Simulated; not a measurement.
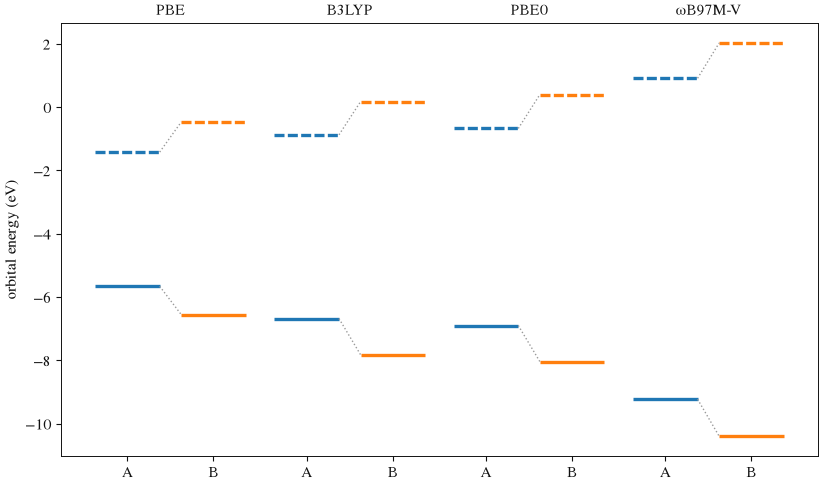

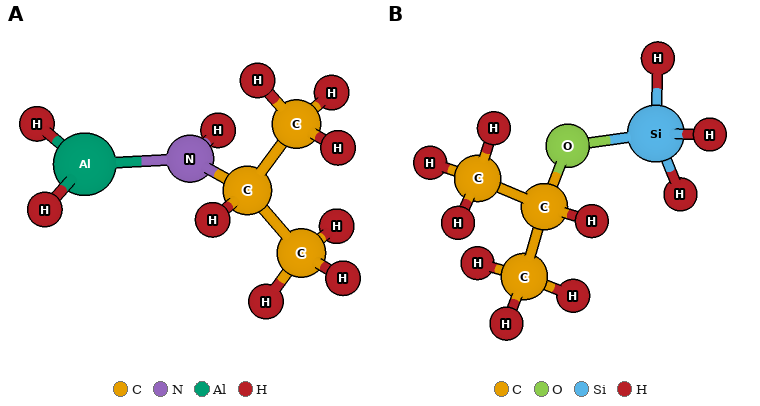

One change: A, C₃H₁₀AlN (SMILES CC(C)[NH][AlH2]), becomes B, C₃H₁₀OSi (SMILES CC(C)O[SiH3]). AlNH₃ (bound through N) on C is replaced by SiH₃O (bound through O). HOMO (solid) and LUMO (dashed) computed in def2-TZVPP at PBE0-D4/def2-TZVP geometries, both minima by their frequencies, gas phase. Empty levels above zero depend strongly on the basis.

**What does the change do to HOMO and LUMO?**

PBE: the HOMO falls by 0.89 eV, the LUMO rises by 0.95 eV, and the separation goes from 4.24 to 6.08 eV. B3LYP: the HOMO falls by 1.14 eV, the LUMO rises by 1.05 eV, and the separation goes from 5.80 to 7.99 eV. PBE0: the HOMO falls by 1.14 eV, the LUMO rises by 1.07 eV, and the separation goes from 6.23 to 8.43 eV. ωB97M-V: the HOMO falls by 1.17 eV, the LUMO rises by 1.11 eV, and the separation goes from 10.14 to 12.42 eV.

**Do the functionals agree on the effect?**

They agree on the direction for both levels; the HOMO shift lies between −1.17 and −0.89 eV and the LUMO shift between 0.95 and 1.11 eV, while the separations themselves differ by up to 6.3 eV between functionals.

Note: one conformer of each flexible molecule.
